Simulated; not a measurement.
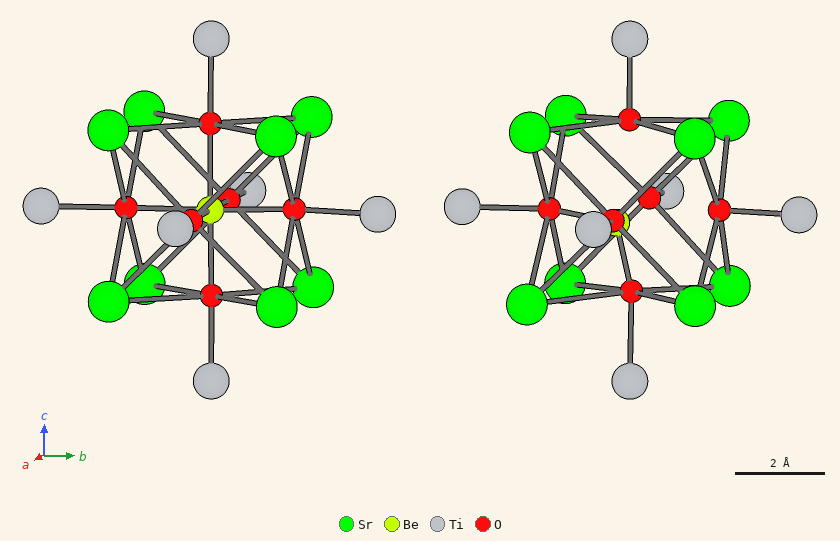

Two geometries of a defect cell of composition Sr₈BeTi₇O₂₄, drawn at one scale. One is the start of a relaxation, the other its converged end. A ball-and-stick model of the atoms within 4.2 Å of the atom that moves most (axes of the cell of the calculation (origin shifted)), seen slightly off an axis.

Theory: DFT, PBEsol, PAW, plane waves. (plane-wave cutoff 420 eV; k-point mesh 1 × 1 × 1; mesh shifted by (0.25, 0.25, 0.25); collinear spin; atoms relaxed in a fixed cell; force threshold 0.03 eV/Å; at most 80 steps)

Q: Which of the two is the end point?

A: The right one is the relaxed one. The atoms of the start lie slightly off their symmetric places, so part of the fall in energy undoes that. The Be atom moves most: 0.47 Å along [1 −1 −1]. Largest moves by element: Be 0.47 Å, O 0.22 Å, Sr 0.14 Å, Ti 0.07 Å. The lattice vectors keep their values. Near-neighbour distances that change, for instance: Be–O 1.933 → 2.358 Å, Be–O 1.967 → 2.346 Å, Be–O 1.950 → 1.634 Å, Be–O 1.931 → 1.639 Å. Among the angles between lasting bonds that change: O–Be–O 89.3° → 105.9°, O–Be–O 91.0° → 107.3°, Sr–O–Be 90.3° → 105.3°. Over 19 geometry steps the energy falls by 0.491 eV per cell of the calculation. Largest force component: 0.99 eV/Å at the start, 0.015 eV/Å at the end.

Limits of the set-up: the periodic images lie only 7.8 Å apart, so the values are limited by the cell's size.

The PBEsol relaxation behind this (40 atoms in its input) needed 19 s (wall time) on one NVIDIA GB200 GPU, with 8 threads of Arm Neoverse V2. Command: `dft run in.yaml --threads 8 --pin off --max-ram 118750MiB --runs-dir r --events-out ev --progress --plain --backend cuda --devices 0, --max-vram 170GiB`. The host was shared with other jobs. The program was a development build.
